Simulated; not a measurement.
# I²⁺ in [Kr] 4d9.5 5s2 5p3 5d0.5: an all-electron calculation

What are the levels of the iodine ion I2+, how large are its shells, and how does its energy divide?

The numbers are computed with a radial shooting solver on a logarithmic mesh, Libxc functionals (scalar-relativistic Kohn-Sham, BLYP, spin-polarised, spherical densities, point nucleus; open shells are filled with parallel spins first), except any that are marked as measured or tabulated.

### Step 1. What is computed

```
element       : iodine (Z = 53)
charge        : +2
electrons     : 51
configuration : [Kr] 4d9.5 5s2 5p3 5d0.5
```

In the logs a row gives level, spin channel, occupation and eigenvalue; Etot, Ekin, Encl (electron-nucleus), Eh (Hartree) and Exc are energies, all in hartree; err is the last residual, it the number of iterations.

### Step 2. Self-consistent calculation

The run's settings:

```text
Z 53
configuration [Kr] 4d9.5 5s2 5p3 5d0.5 6s0 4f0 6p0 6d0
relativity scalar-relativistic
functional b88,lyp
spin polarised
nucleus point
c 137.035999084
```

Run with:

```sh
python run_ks.py task.json out
```

This one command runs every case of the session in turn.

Standard output:

```text
1s      1   1.0000       -1213.34543559
2s      1   1.0000        -188.30495902
2p      1   3.0000        -169.12287901
3s      1   1.0000         -38.77350311
3p      1   3.0000         -32.55955560
3d      1   5.0000         -23.25251474
4s      1   1.0000          -7.58442960
4p      1   3.0000          -5.62923548
4d      1   5.0000          -2.77388458
5s      1   1.0000          -1.43332317
5p      1   3.0000          -0.99150955
5d      1   0.5000          -0.45611200
6s      1   0.0000          -0.43311494
4f      1   0.0000          -0.24196230
6p      1   0.0000          -0.32293829
6d      1   0.0000          -0.19044909
1s      2   1.0000       -1213.34062290
2s      2   1.0000        -188.29582336
2p      2   3.0000        -169.11360230
3s      2   1.0000         -38.76603246
3p      2   3.0000         -32.55106283
3d      2   5.0000         -23.24210114
4s      2   1.0000          -7.55393734
4p      2   3.0000          -5.59875442
4d      2   4.5000          -2.74016898
5s      2   1.0000          -1.34899630
5p      2   0.0000          -0.90670731
5d      2   0.0000          -0.40133602
6s      2   0.0000          -0.41053687
4f      2   0.0000          -0.19949958
6p      2   0.0000          -0.30509434
6d      2   0.0000          -0.17541250
Etot -7114.888666069343
Ekin 7468.889232000813
Encl -17168.08838773171
Eh 2765.1395173063984
Exc -180.82902764484413
err 8.871674312305751e-09
it 14
```

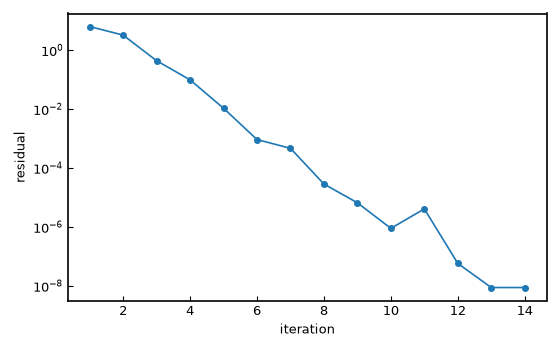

Residual of the self-consistent cycle.

### Step 3. Shells

Radial moments (bohr):

```
  level  occupation  energy (eV)      <r>  outermost maximum (interpolated)  90 % within  nodes
  1s up           1       -33017  0.02722                            0.0175       0.0490      0
1s down           1       -33017  0.02722                            0.0175       0.0490      0
  2s up           1      -5124.0   0.1172                            0.0991        0.181      1
2s down           1      -5123.8   0.1172                            0.0991        0.181      1
  2p up           3      -4602.1   0.1025                            0.0795        0.167      0
2p down           3      -4601.8   0.1025                            0.0795        0.167      0
  3s up           1      -1055.1   0.3141                             0.286        0.462      2
3s down           1      -1054.9   0.3141                             0.286        0.461      2
  3p up           3      -885.99   0.3121                             0.279        0.468      1
3p down           3      -885.76   0.3121                             0.279        0.468      1
  3d up           5      -632.73   0.2886                             0.232        0.453      0
3d down           5      -632.45   0.2886                             0.232        0.453      0
  4s up           1      -206.38   0.7378                             0.679         1.06      3
4s down           1      -205.55   0.7378                             0.680         1.06      3
  4p up           3      -153.18   0.7887                             0.713         1.15      2
4p down           3      -152.35   0.7883                             0.714         1.15      2
  4d up           5      -75.481   0.9107                             0.774         1.39      1
4d down         4.5      -74.564   0.9072                             0.774         1.38      1
  5s up           1      -39.003    1.837                              1.65         2.64      4
5s down           1      -36.708    1.835                              1.64         2.65      4
  5p up           3      -26.980    2.139                              1.89         3.11      3
5p down           0      -24.673    2.169                              1.88         3.18      3
  5d up         0.5      -12.411    3.106                              2.64         4.63      2
  6s up           0      -11.786    4.220                              3.91         5.99      5
  6p up           0       -8.788    5.053                              4.68         7.20      4
  4f up           0       -6.584    3.234                              2.31         5.69      0
```

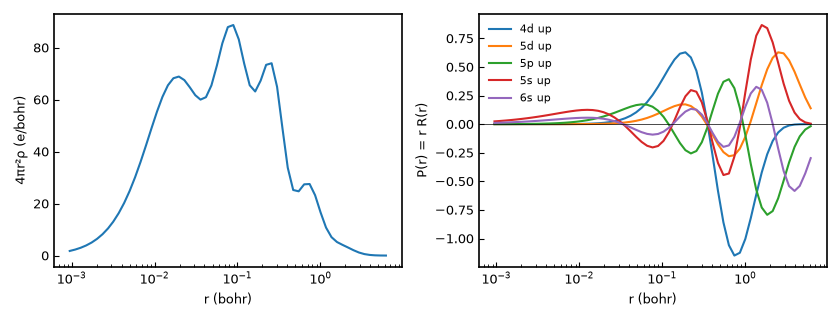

Radial density (left) and radial functions of outer levels (right).

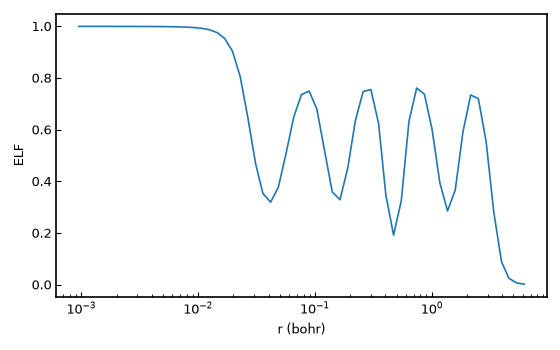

Electron localisation function against radius.

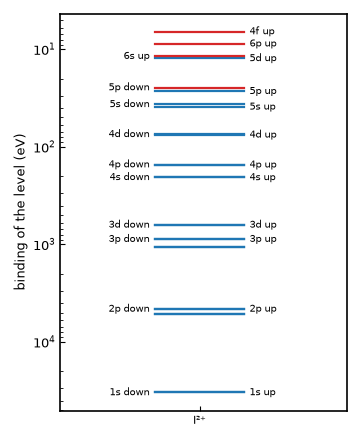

Level scheme on a logarithmic scale; filled levels blue, empty ones red.

Radial Coulomb (F) and exchange (G) integrals, eV:

```
integral  shells   value
      F0  5d, 5d   7.903
      F2  5d, 5d   4.201
      F4  5d, 5d   2.803
      F0  5d, 5p   9.119
      F2  5d, 5p   4.370
      G1  5d, 5p   4.923
      G3  5d, 5p   3.067
      F0  5d, 5s   9.449
      G2  5d, 5s   2.953
      F0  5d, 4d  10.251
```

X-ray form factor f at sin θ/λ (1/Å): 0.05: 50.19, 0.15: 45.21, 0.25: 39.29, 0.4: 32.01, 0.6: 24.87, 1: 17.28, 1.5: 12.09.

### Step 4. What came out

| quantity | value |
| --- | --- |
| total energy | -7114.88867 hartree |
| exchange-correlation share of it | 2.54 % |
| −T/E | 1.0498 |
| highest occupied level | 5d up, -12.411 eV |
| most extended occupied level | 5d up, <r> = 3.11 bohr |
| radius at density 0.001 e/bohr³ | 4.06 bohr |
| maxima of the radial density | 4 |

**Reading.** The radial density shows 4 maxima for 5 occupied principal shells; where shells overlap, one shows as a shoulder or not at all. −T/E is 1.050: with relativity the kinetic term as defined here no longer equals −E. This is not the tabulated ground configuration, so its levels and sizes aren't those of the ground state, and no measured value stands beside it.

Cost: the run behind this needed 0.26 s of wall time on one thread (processor not recorded).
